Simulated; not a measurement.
# Geometry relaxation, with input and output: Fe

System: Fe (Im-3m, 1 atom in the cell).
Method: DFT, LDA, PAW with the program's default frozen-core files, scalar-relativistic, spin-polarised.

The structure was built on a prototype by a generator; it need not be a known phase. It belongs to a series of runs on one base structure; here: cell relaxed at zero pressure. Figures and captions count atoms from 1; the log counts them from 0 in places.

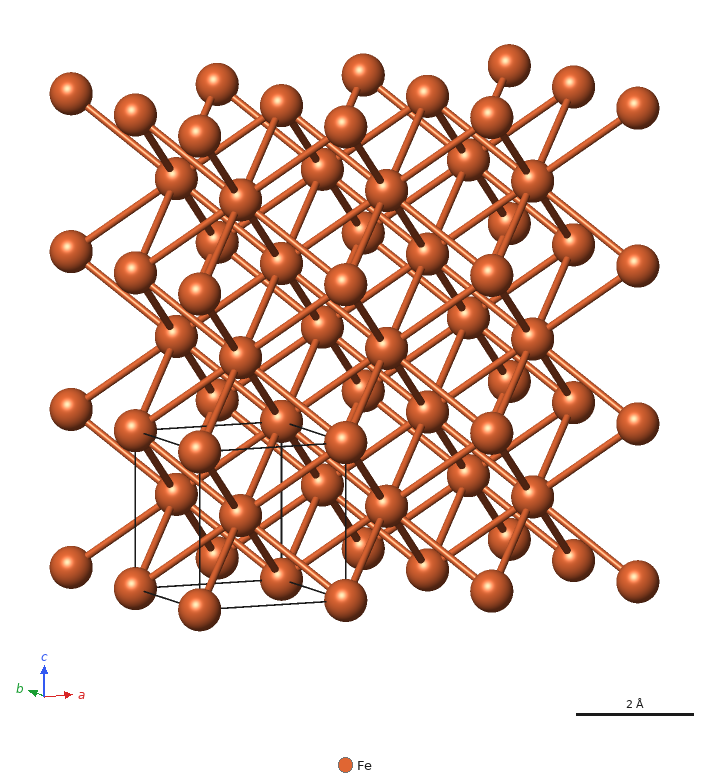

Fig. 1: The structure as given in the input (ball-and-stick view of the cell 2 times as large as that of the calculation, set on its symmetry axes, repeated 3 × 2 × 3, seen slightly off an axis). An atom can appear more than once, as a periodic image. Near neighbours in the periodic cell (some may lie outside the picture): Fe has 8 Fe at 2.38 Å.

## Summary

| quantity | value |
| --- | --- |
| outcome | converged |
| space group (tolerance 0.01 Å) | Im-3m (229) |
| electrons treated | 16 |
| free energy | −4419.9561 eV |
| Fermi energy | 20.319 eV |
| net moment of the cell | 1.98 μB |
| integrated absolute moment | 2.03 μB |
| pressure | 0.01 GPa |
| final volume | 10.40 Å³ |
| largest force (length of the vector) at the end | under 0.001 eV/Å |
| final cell | a = 2.382 Å, b = 2.382 Å, c = 2.382 Å, α = 109.47°, β = 109.47°, γ = 109.47° |
| hardware | 2 threads of Arm Neoverse V2, 112 GiB of memory available, shared host |
| wall time | 8.6 s (CPU time 16 s) |
| peak memory | 0.32 GiB |

## The input
```yaml
crystal:
  lattice:
    - [-1.3745838961, 1.3745838961, 1.3745838961]
    - [1.3745838961, -1.3745838961, 1.3745838961]
    - [1.3745838961, 1.3745838961, -1.3745838961]
  atoms:
    - { symbol: Fe, position: [0.0, 0.0, 0.0], spin: 2.5 }
magnetization:
  spin_polarized: true
kpoints:
  mp_grid: { grid: [19, 19, 19] }
scf:
  occupations: { method: fermi_dirac, width: 0.1 }
hamiltonian:
  xc: lda
  pseudopotentials: { kind: paw }
output:
  forces: true
  stress: true
relax:
  f_tol: 0.005
  max_steps: 40
  cell: {}
```

Launched with:
```bash
dft run input.yaml --threads 2 --pin off --max-ram 7168MiB --backend cpu --events-out ev --progress --plain --runs-dir out
```

## Log
```
Engine: dft, aarch64-unknown-linux-gnu
Pseudopotentials: kind: paw
Pseudopotential: Fe, paw, valence charge 16, recommended cutoff 420 eV (normal), Fe.paw
Functional definition: SPW92
  exchange = slater_x
  correlation = pw_c
Crystal: 1 atoms, lattice volume = 10.389 Å³
Basis set: ecut = 420 eV, 201 PW (Γ)
Bands: 14, of which v1, the nominal top of the filled ones, is band 8 counted from 1 (7 counted from 0)
Symmetry: 48 space group operations
Space group: Im-3m (ITA 229), of the structure as read, at distance tolerance 2.2e-5 Å
Magnetic group: BNS 229.140 (UNI 1642), of the structure as read, at distance tolerance 2.2e-5 Å
k-points: 220 of 6859
Non-local potential: Fe, projectors of the file, l = 0: 3, l = 1: 2, l = 2: 3, l = 3: 1
PAW form: soft (Blöchl's): semilocal exchange-correlation on the pseudo side does not see the compensation charge
PAW frozen core: Fe, regenerated for the run's functional, and the local potential with it (the file was generated under x = pbe(κ = 0.804, μ = 0.2195149727645171), c = pbe(β = 0.06672455060314922))
PAW one-centre angular grid: Fe, 590 points (default); XC on 64 Gauss nodes
Initial density: superposition of atomic densities (chi_scale 0.1, normalization cell)
Starting moments: Σ|m| = 2.5 μB on 1 of 1 site
Initial wavefunctions: pseudopotential atomic-orbital guess
Functional: x = slater, c = lda
SCF iter   1: F=—  HF=-4420.052861 eV  |F-HF|=—  |Δ(HF+E_count)|=         —  Δρ=1.03e-1 (↑1.03e-1 ↓9.20e-2)  dr2=2.28e0  dr2_m=8.32e-2  M=2.112 μB ∫|m|=2.130 μB  β_m=0.30  ethr=3.10e-3  ⟨swp⟩=4.8  Hψ=30029  notcnv=0
Mixer restart at iter 1: flushing history
preconditioner: auto → none  [metal: Δε(μ)=0.009 eV  Ē_g=15.485 eV  σ=0.100 eV  W_gap=0.02  n_scr=0 (ndim 8)  ℏωp=32.6 eV  f_vac=0.000  D(μ)=0.84/eV (n_scr^D=12)]
SCF iter   2: F=—  HF=-4419.135397 eV  |F-HF|=—  |Δ(HF+E_count)|=   9.17e-1  Δρ=2.94e-2 (↑2.94e-2 ↓2.04e-2)  dr2=3.33e-2  dr2_m=4.31e-2  M=2.168 μB ∫|m|=2.204 μB  β_m=0.29  ethr=3.10e-3  ⟨swp⟩=3.7  Hψ=16302  notcnv=0  defer=228
SCF iter   3: F=—  HF=-4419.452851 eV  |F-HF|=—  |Δ(HF+E_count)|=         —  Δρ=2.41e-2 (↑1.92e-2 ↓2.41e-2)  dr2=1.94e-3  dr2_m=4.34e-2  M=2.020 μB ∫|m|=2.050 μB  β_m=0.29  ethr=2.08e-4  ⟨swp⟩=2.7  Hψ=12724  notcnv=0  defer=226
Mixer restart at iter 3: flushing history
SCF iter   4: F=—  HF=-4419.640690 eV  |F-HF|=—  |Δ(HF+E_count)|=   1.88e-1  Δρ=1.86e-2 (↑1.28e-2 ↓1.86e-2)  dr2=4.01e-3  dr2_m=2.23e-2  M=2.014 μB ∫|m|=2.048 μB  β_m=0.62  ethr=1.21e-5  ⟨swp⟩=2.0  Hψ=11832  notcnv=0  defer=226
SCF iter   5: F=—  HF=-4419.944926 eV  |F-HF|=—  |Δ(HF+E_count)|=   3.04e-1  Δρ=8.85e-3 (↑8.85e-3 ↓3.64e-3)  dr2=2.53e-3  dr2_m=2.69e-3  M=1.972 μB ∫|m|=2.016 μB  β_m=0.60  ethr=1.21e-5  ⟨swp⟩=3.1  Hψ=13943  notcnv=0  defer=226
SCF iter   6: F=—  HF=-4419.952218 eV  |F-HF|=—  |Δ(HF+E_count)|=   7.29e-3  Δρ=6.09e-3 (↑6.09e-3 ↓3.93e-3)  dr2=7.51e-3  dr2_m=1.18e-4  M=1.992 μB ∫|m|=2.037 μB  β_m=0.57  ethr=1.21e-5  ⟨swp⟩=2.0  Hψ=14181  notcnv=0  defer=215
SCF iter   7: F=—  HF=-4419.956068 eV  |F-HF|=—  |Δ(HF+E_count)|=   3.85e-3  Δρ=3.43e-4 (↑3.43e-4 ↓3.02e-4)  dr2=1.14e-6  dr2_m=8.94e-6  M=1.977 μB ∫|m|=2.023 μB  β_m=0.79  ethr=1.21e-5  ⟨swp⟩=2.4  Hψ=11226  notcnv=0  defer=207
SCF iter   8: F=—  HF=-4419.956071 eV  |F-HF|=—  |Δ(HF+E_count)|=   3.18e-6  Δρ=4.31e-4 (↑4.31e-4 ↓7.22e-5)  dr2=1.46e-5  dr2_m=3.46e-6  M=1.977 μB ∫|m|=2.023 μB  β_m=0.79  ethr=7.09e-9  ⟨swp⟩=2.0  Hψ=10102  notcnv=0  defer=206
SCF iter   9: F=—  HF=-4419.956068 eV  |F-HF|=—  |Δ(HF+E_count)|=   3.01e-6  Δρ=1.32e-5 (↑1.32e-5 ↓5.51e-6)  dr2=1.32e-8  dr2_m=5.63e-9  M=1.977 μB ∫|m|=2.023 μB  β_m=0.82  ethr=7.09e-9  ⟨swp⟩=2.0  Hψ=9896  notcnv=0  defer=205
SCF iter  10: F=-4419.956068 eV  HF=-4419.956068 eV  |F-HF|=8.34e-9  |Δ(HF+E_count)|=   5.66e-8  Δρ=7.82e-6 (↑7.82e-6 ↓3.64e-6)  dr2=9.71e-9  dr2_m=4.60e-10  M=1.977 μB ∫|m|=2.023 μB  ethr=8.25e-11  ⟨swp⟩=2.1  Hψ=18117  notcnv=0
SCF 1 converged in 10 iterations: F = -4419.956068 eV  dr2 = 9.71e-9
  greatest PAW one-centre occupation: 1.003 electrons in one spin orbital (limit 2), on the Fe atom at site 0 (counted from 0), in its partial waves of l = 1
relax step   1: F+E_penalty+E_count = -4419.95606774 eV  Δ(F+E_penalty+E_count) = +0.000e0 eV  max|allowed force component| = 0.000e0 eV/Å  Δτ_max = 0.0000 Å  P = +0.385 GPa  Ω = 10.389 Å³  (10 SCF iters, dr2 threshold 1.00e-7 eV, accepted)
Crystal: 1 atoms, lattice volume = 10.397 Å³
Initial density: handed on by an earlier stage of this run
Starting moments: Σ|m| = 2.5 μB on 1 of 1 site; this step starts from the density that it was given
Initial wavefunctions: those handed on with the density
iter 1 solved again at ethr=7.06e-8 eV; its pass at ethr=3.10e-3 eV (dr2=1.13e-5 eV) is discarded
SCF iter   1: F=—  HF=-4419.956074 eV  |F-HF|=—  |Δ(HF+E_count)|=         —  Δρ=4.68e-4 (↑4.68e-4 ↓1.30e-4)  dr2=1.11e-5  dr2_m=7.51e-6  M=1.979 μB ∫|m|=2.025 μB  β_m=0.65  ethr=7.06e-8  ⟨swp⟩=2.0  Hψ=36416  notcnv=0
preconditioner: auto → none  [metal: Δε(μ)=0.002 eV  Ē_g=15.943 eV  σ=0.100 eV  W_gap=0.00  n_scr=0 (ndim 8)  ℏωp=32.6 eV  f_vac=0.000  D(μ)=1.05/eV (n_scr^D=12)]
SCF iter   2: F=—  HF=-4419.956074 eV  |F-HF|=—  |Δ(HF+E_count)|=   2.18e-7  Δρ=3.36e-4 (↑3.36e-4 ↓1.75e-4)  dr2=1.54e-5  dr2_m=6.37e-7  M=1.978 μB ∫|m|=2.024 μB  β_m=0.33  ethr=6.95e-8  ⟨swp⟩=2.2  Hψ=9586  notcnv=0
SCF iter   3: F=—  HF=-4419.956070 eV  |F-HF|=—  |Δ(HF+E_count)|=   4.37e-6  Δρ=8.64e-5 (↑7.33e-5 ↓8.64e-5)  dr2=1.74e-8  dr2_m=5.94e-7  M=1.979 μB ∫|m|=2.025 μB  β_m=0.58  ethr=6.95e-8  ⟨swp⟩=2.4  Hψ=8730  notcnv=0
SCF iter   4: F=—  HF=-4419.956072 eV  |F-HF|=—  |Δ(HF+E_count)|=   1.72e-6  Δρ=2.33e-5 (↑9.79e-6 ↓2.33e-5)  dr2=8.35e-8  dr2_m=6.72e-9  M=1.979 μB ∫|m|=2.025 μB  β_m=0.79  ethr=1.08e-10  ⟨swp⟩=2.4  Hψ=10313  notcnv=0
SCF iter   5: F=-4419.956072 eV  HF=-4419.956072 eV  |F-HF|=2.71e-8  |Δ(HF+E_count)|=   4.07e-7  Δρ=1.28e-5 (↑1.28e-5 ↓8.35e-6)  dr2=3.12e-8  dr2_m=9.30e-10  M=1.979 μB ∫|m|=2.025 μB  ethr=1.08e-10  ⟨swp⟩=2.0  Hψ=20087  notcnv=0
SCF 2 converged in 5 iterations: F = -4419.956072 eV  dr2 = 3.12e-8
relax step   2: F+E_penalty+E_count = -4419.95607196 eV  Δ(F+E_penalty+E_count) = -4.215e-6 eV  max|allowed force component| = 0.000e0 eV/Å  Δτ_max = 0.0000 Å  P = +0.179 GPa  Ω = 10.397 Å³  energy of the carried Pulay correction = -1.074e-5 eV  (5 SCF iters, dr2 threshold 1.00e-7 eV, accepted)
Crystal: 1 atoms, lattice volume = 10.405 Å³
iter 1 solved again at ethr=5.25e-8 eV; its pass at ethr=3.10e-3 eV (dr2=8.40e-6 eV) is discarded
SCF iter   1: F=—  HF=-4419.956068 eV  |F-HF|=—  |Δ(HF+E_count)|=         —  Δρ=4.05e-4 (↑4.05e-4 ↓1.11e-4)  dr2=8.27e-6  dr2_m=5.62e-6  M=1.980 μB ∫|m|=2.027 μB  β_m=0.65  ethr=5.25e-8  ⟨swp⟩=2.1  Hψ=36321  notcnv=0
preconditioner: auto → none  [metal: Δε(μ)=0.001 eV  Ē_g=15.937 eV  σ=0.100 eV  W_gap=0.00  n_scr=0 (ndim 8)  ℏωp=32.6 eV  f_vac=0.000  D(μ)=1.05/eV (n_scr^D=12)]
SCF iter   2: F=—  HF=-4419.956068 eV  |F-HF|=—  |Δ(HF+E_count)|=   2.25e-7  Δρ=2.91e-4 (↑2.91e-4 ↓1.52e-4)  dr2=1.15e-5  dr2_m=4.71e-7  M=1.979 μB ∫|m|=2.026 μB  β_m=0.33  ethr=5.17e-8  ⟨swp⟩=2.2  Hψ=9600  notcnv=0
SCF iter   3: F=—  HF=-4419.956065 eV  |F-HF|=—  |Δ(HF+E_count)|=   3.24e-6  Δρ=7.53e-5 (↑6.31e-5 ↓7.53e-5)  dr2=1.38e-8  dr2_m=4.46e-7  M=1.980 μB ∫|m|=2.026 μB  β_m=0.59  ethr=5.17e-8  ⟨swp⟩=2.4  Hψ=8714  notcnv=0
SCF iter   4: F=—  HF=-4419.956067 eV  |F-HF|=—  |Δ(HF+E_count)|=   1.39e-6  Δρ=2.04e-5 (↑8.75e-6 ↓2.04e-5)  dr2=6.55e-8  dr2_m=4.95e-9  M=1.980 μB ∫|m|=2.026 μB  β_m=0.79  ethr=8.64e-11  ⟨swp⟩=2.4  Hψ=10309  notcnv=0
SCF iter   5: F=-4419.956067 eV  HF=-4419.956067 eV  |F-HF|=2.12e-8  |Δ(HF+E_count)|=   3.20e-7  Δρ=1.13e-5 (↑1.13e-5 ↓7.34e-6)  dr2=2.44e-8  dr2_m=7.24e-10  M=1.980 μB ∫|m|=2.026 μB  ethr=8.64e-11  ⟨swp⟩=2.0  Hψ=20059  notcnv=0
SCF 3 converged in 5 iterations: F = -4419.956067 eV  dr2 = 2.44e-8
relax step   3: F+E_penalty+E_count = -4419.95606683 eV  Δ(F+E_penalty+E_count) = +5.127e-6 eV  max|allowed force component| = 0.000e0 eV/Å  Δτ_max = 0.0000 Å  P = +0.001 GPa  Ω = 10.405 Å³  energy of the carried Pulay correction = -2.007e-5 eV  (5 SCF iters, dr2 threshold 8.00e-8 eV, accepted)
Initial wavefunctions: pseudopotential atomic-orbital guess (no wavefunctions were taken with the density)
iter 1 solved again at ethr=2.05e-9 eV; its pass at ethr=3.10e-3 eV (dr2=3.29e-7 eV) is discarded
SCF iter   1: F=—  HF=-4419.956091 eV  |F-HF|=—  |Δ(HF+E_count)|=         —  Δρ=1.63e-5 (↑1.63e-5 ↓8.25e-6)  dr2=3.67e-8  dr2_m=2.25e-9  M=1.980 μB ∫|m|=2.026 μB  β_m=0.65  ethr=2.05e-9  ⟨swp⟩=3.3  Hψ=49290  notcnv=0
preconditioner: auto → none  [metal: Δε(μ)=0.001 eV  Ē_g=15.936 eV  σ=0.100 eV  W_gap=0.00  n_scr=0 (ndim 8)  ℏωp=32.6 eV  f_vac=0.000  D(μ)=1.05/eV (n_scr^D=12)]
SCF iter   2: F=—  HF=-4419.956091 eV  |F-HF|=—  |Δ(HF+E_count)|=   8.65e-9  Δρ=1.34e-5 (↑1.34e-5 ↓2.74e-6)  dr2=1.43e-8  dr2_m=3.17e-9  M=1.980 μB ∫|m|=2.026 μB  β_m=0.38  ethr=2.30e-10  ⟨swp⟩=2.2  Hψ=8477  notcnv=0
SCF iter   3: F=—  HF=-4419.956091 eV  |F-HF|=—  |Δ(HF+E_count)|=   6.56e-9  Δρ=2.44e-6 (↑2.44e-6 ↓2.16e-6)  dr2=1.21e-9  dr2_m=3.55e-11  M=1.980 μB ∫|m|=2.026 μB  β_m=0.46  ethr=8.96e-11  ⟨swp⟩=2.6  Hψ=9222  notcnv=0
SCF iter   4: F=—  HF=-4419.956091 eV  |F-HF|=—  |Δ(HF+E_count)|=  7.20e-10  Δρ=3.76e-7 (↑2.11e-7 ↓3.76e-7)  dr2=7.91e-12  dr2_m=2.86e-12  M=1.980 μB ∫|m|=2.026 μB  β_m=0.61  ethr=7.55e-12  ⟨swp⟩=1.0  Hψ=6160  notcnv=0
SCF iter   5: F=—  HF=-4419.956091 eV  |F-HF|=—  |Δ(HF+E_count)|=  5.82e-11  Δρ=1.48e-7 (↑1.48e-7 ↓7.03e-8)  dr2=3.60e-12  dr2_m=2.61e-13  M=1.980 μB ∫|m|=2.026 μB  β_m=0.81  ethr=1.00e-12  ⟨swp⟩=1.0  Hψ=6162  notcnv=0
SCF iter   6: F=—  HF=-4419.956091 eV  |F-HF|=—  |Δ(HF+E_count)|=  3.18e-11  Δρ=6.28e-8 (↑6.28e-8 ↓6.10e-8)  dr2=1.25e-12  dr2_m=2.13e-15  M=1.980 μB ∫|m|=2.026 μB  β_m=0.90  ethr=1.00e-12  ⟨swp⟩=1.0  Hψ=6160  notcnv=0
SCF iter   7: F=-4419.956091 eV  HF=-4419.956091 eV  |F-HF|=4.55e-12  |Δ(HF+E_count)|=  7.28e-12  Δρ=1.60e-7 (↑1.60e-7 ↓1.05e-7)  dr2=5.04e-12  dr2_m=8.68e-14  M=1.980 μB ∫|m|=2.026 μB  ethr=1.00e-12  ⟨swp⟩=4.0  Hψ=23024  notcnv=0
SCF 4 converged in 7 iterations: F = -4419.956091 eV  dr2 = 5.04e-12
relax step   4: F+E_penalty+E_count = -4419.95609062 eV  Δ(F+E_penalty+E_count) = -2.379e-5 eV  max|allowed force component| = 0.000e0 eV/Å  Δτ_max = 0.0000 Å  P = +0.007 GPa  Ω = 10.405 Å³  stress off target by 6.96e-3 GPa  SCF on the basis re-selected at this cell (its energy is not comparable with the rows above)  (7 SCF iters)
```

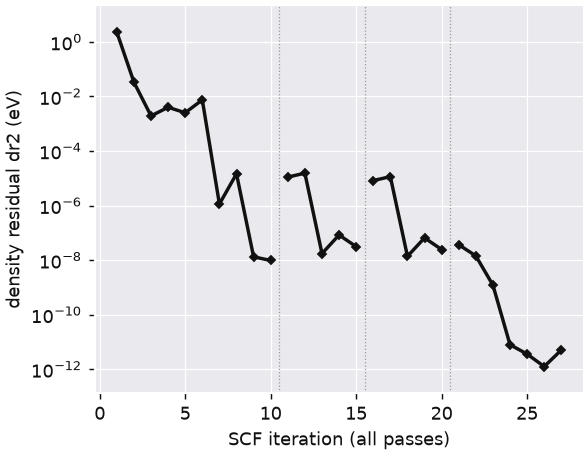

Fig. 2: Convergence of the self-consistent field: density residual dr2 against the SCF iteration. The dotted lines part the SCF passes of the relaxation: geometry steps, rejected trials and re-solves on a re-selected basis. The passes take 10, 5, 5 and 7 iterations.

```
basis re-selected at this cell: Δ(F+E_penalty+E_count) = -2.379e-5 eV, ΔP = +0.006 GPa vs the last step (what re-selecting the basis moved, of the pressure what is left beyond the Pulay correction that the steps carried, after the strain that the cell walked since its last selection, with what the two solves' SCF thresholds leave and, on support functions, any second-order correction that the steps lacked; it is no measure of the basis error at this ecutwfc). This SCF's stress stands 6.96e-3 GPa from its target on what of the cell is left free (relax.cell.stress_tol is 5.00e-2 GPa) and its largest allowed force component is 0.00e0 eV/Å (relax.f_tol is 5.00e-3 eV/Å): within both
SCF converged after 7 iterations
Magnetization: 1.9801 μB (8.9901 up, 7.0099 down)
Absolute magnetization: 2.0263 μB (∫|ρ↑−ρ↓|, with the PAW one-centre terms)
Spin contamination: 0.0179 ħ² per cell (⟨S²⟩ above its minimum at these occupations)
Per-site moments (μB) at R_I (Å): [(1.9805624150345413, 0.9825995761187094)]
Free energy (F): -4419.956091 eV
Harris-Foulkes:  -4419.956091 eV  (|F-HF|=4.55e-12)
Internal energy: -4419.921713 eV  (E = F + TS)
E sigma→0 (E₀):  -4419.938902 eV
Entropy (-TS):   -0.034378 eV (-34.378 meV/atom)
Fermi energy:    20.319226 eV
--- Per-component energies (eV) ---
  E_band       = -183.715758
  E_kinetic    = 354.007318
  E_local      = -1959.088548  (includes V_loc(G=0)·N_el)
  E_nonlocal   = 221.350622
  E_hartree    = 825.446940
  E_xc         = -118.267019
  E_vxc        = -153.082889  (∫ρ·V_xc dr)
  E_paw        = -1305.122255  (= ΣΔE_a)
  E_vpaw       = -297.797219  (= ΣTr[D̂ρ^β])
  E_aug_tail   = 0.000946  (compensation charges beyond the density's cutoff)
  E_ewald      = -2438.651254
  E_core_change = 0.401536  (= ΣΔE_core)
  E_smearing   = -0.034378  (= −TS)
  E_closure    = 0.000000  (closes the sum)
  Σ components = -4419.956091   (vs F -4419.956091, Δ=0.00e0)
--- Forces (eV/Å), atoms counted from 1 ---
  atom   1  Fe    -0.00000000     0.00000000    -0.00000000
  max |Σ_I F_I| component: 1.93e-31 eV/Å
--- Stress (GPa, compression-positive) ---
        0.006957       0.000000       0.000000
       -0.000000       0.006957      -0.000000
       -0.000000      -0.000000       0.006957
  P = ⅓ Tr σ = 0.0070 GPa (0.070 kbar)
--- Relaxed structure (3 steps of the walk, 3 accepted, 1 SCFs on fresh bases) ---
  F+E_penalty+E_count = -4419.95609062 eV   max|allowed force component| = 0.000e0 eV/Å   (the final SCF, on the basis selected at the relaxed cell)
  cell:  # Å, volume = 10.4049 Å³
    - [-1.3752827388551492, 1.3752827388551492, 1.3752827388551492]
    - [1.3752827388551492, -1.3752827388551492, 1.3752827388551492]
    - [1.3752827388551492, 1.3752827388551492, -1.3752827388551492]
  atoms:
    - { symbol: Fe, position: [0.0, 0.0, 0.0] }
```

## Trajectory as extended XYZ (Å, eV, eV/Å), 4 frames, from step=1 to step=4
```
1
Lattice="-1.3746 1.3746 1.3746 1.3746 -1.3746 1.3746 1.3746 1.3746 -1.3746" Properties=species:S:1:pos:R:3:forces:R:3 step=1 energy=-4419.95607 pressure_GPa=0.38
Fe    0.0000    0.0000    0.0000    0.0000   0.0000   0.0000
1
Lattice="-1.3750 1.3750 1.3750 1.3750 -1.3750 1.3750 1.3750 1.3750 -1.3750" Properties=species:S:1:pos:R:3:forces:R:3 step=2 energy=-4419.95607 pressure_GPa=0.18
Fe    0.0000    0.0000    0.0000    0.0000   0.0000   0.0000
1
Lattice="-1.3753 1.3753 1.3753 1.3753 -1.3753 1.3753 1.3753 1.3753 -1.3753" Properties=species:S:1:pos:R:3:forces:R:3 step=3 energy=-4419.95607 pressure_GPa=0.00
Fe    0.0000    0.0000    0.0000    0.0000   0.0000   0.0000
1
Lattice="-1.3753 1.3753 1.3753 1.3753 -1.3753 1.3753 1.3753 1.3753 -1.3753" Properties=species:S:1:pos:R:3:forces:R:3 step=4 energy=-4419.95609 pressure_GPa=0.01
Fe    0.0000    0.0000    0.0000    0.0000   0.0000   0.0000
```

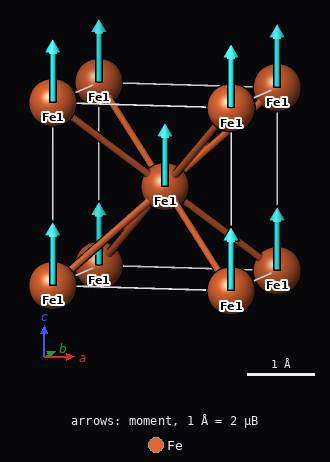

Fig. 3: Magnetic moments of the sites as teal arrows (ball-and-stick view of the cell 2 times as large as that of the calculation, set on its symmetry axes, seen slightly off an axis; atoms are numbered from 1 in the order of the input); small moments hardly show. The run is collinear, so the axis drawn is arbitrary. Site moments: Fe1 (1.98 μB). They are counted near the atoms and needn't add up to the moment of the cell.
